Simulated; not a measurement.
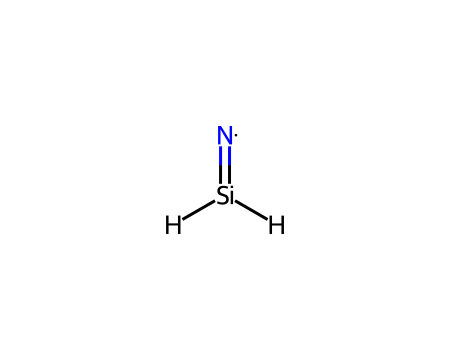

Charge 0, doublet. Computed geometry: PBE0-D4/def2-TZVP optimisation. No frequency run is at hand to confirm it as a minimum. Properties computed with UKS B3LYP-D4/def2-TZVPP.

Q: Give the ⟨S²⟩ of the determinant at this level.

A: 0.772.

Time and hardware: the B3LYP-D4/def2-TZVPP run behind this (4 atoms in its input) needed 2.2 s of wall time on 2 threads of Arm Neoverse V1. The host was shared with other jobs. The program was a development build.
